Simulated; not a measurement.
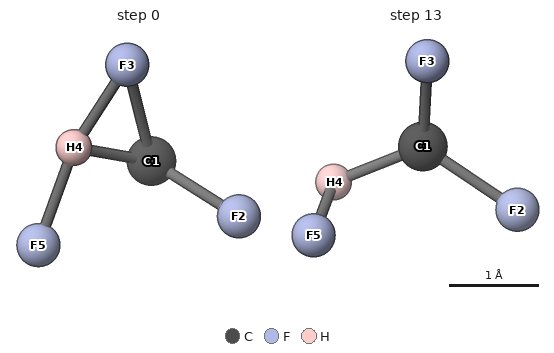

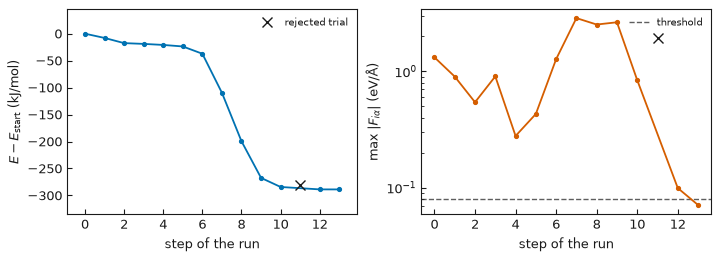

First and last geometry of a constrained relaxation of CHF3, with the history of the run. Style: ball-and-stick. Shown at a tilt.

The reaction that was planned forms C1–H4, C1–F5 and breaks H4–F5 (atoms numbered from 1 in input order).

Theory: RKS PBE0-D4/def2-SVP. Settings: held fixed: the distance between atoms 1 (C) and 4 (H), the distance between atoms 1 (C) and 5 (F), the distance between atoms 4 (H) and 5 (F), counting from 1; force threshold 0.08 eV/Å; at most 120 steps.

**Did the run converge, and what did it change?**

It converged. H4 moves most after the best rigid fit: 0.96 Å. By element the largest moves are H 0.96 Å, C 0.41 Å, F 0.39 Å. Among the contacts that change: F3–H4 1.135 → 2.169 Å, C1–F3 1.497 → 1.289 Å, C1–F2 1.297 → 1.289 Å. Bond angles that change, for instance: F3–C1–H4 48.4° → 123.0°, F2–C1–H4 110.4° → 123.0°, F2–C1–F3 101.8° → 110.1°. After 12 accepted moves (13 points after the start) the energy has fallen by 288.8 kJ/mol. Largest force component left free by the constraints: 1.3 eV/Å at the start, 0.071 eV/Å at the end. The line search rejected the trial step at point 11 of the run, counted from 0. The run took of the order of 28 core-seconds on a shared host.

```json
{"step": "0", "E − E(0), kJ/mol": "0.00", "largest force component, eV/Å": "1.3220", "note": ""}
{"step": "1", "E − E(0), kJ/mol": "-7.92", "largest force component, eV/Å": "0.9028", "note": ""}
{"step": "2", "E − E(0), kJ/mol": "-17.52", "largest force component, eV/Å": "0.5435", "note": ""}
{"step": "3", "E − E(0), kJ/mol": "-18.96", "largest force component, eV/Å": "0.9069", "note": ""}
{"step": "4", "E − E(0), kJ/mol": "-20.89", "largest force component, eV/Å": "0.2787", "note": ""}
{"step": "5", "E − E(0), kJ/mol": "-23.71", "largest force component, eV/Å": "0.4310", "note": ""}
{"step": "6", "E − E(0), kJ/mol": "-37.22", "largest force component, eV/Å": "1.2756", "note": ""}
{"step": "7", "E − E(0), kJ/mol": "-109.61", "largest force component, eV/Å": "2.8755", "note": ""}
{"step": "8", "E − E(0), kJ/mol": "-199.50", "largest force component, eV/Å": "2.5314", "note": ""}
{"step": "9", "E − E(0), kJ/mol": "-267.42", "largest force component, eV/Å": "2.6473", "note": ""}
{"step": "10", "E − E(0), kJ/mol": "-284.26", "largest force component, eV/Å": "0.8413", "note": ""}
{"step": "11", "E − E(0), kJ/mol": "-279.80", "largest force component, eV/Å": "1.9285", "note": "rejected"}
{"step": "12", "E − E(0), kJ/mol": "-288.75", "largest force component, eV/Å": "0.0993", "note": ""}
{"step": "13", "E − E(0), kJ/mol": "-288.78", "largest force component, eV/Å": "0.0710", "note": ""}
```
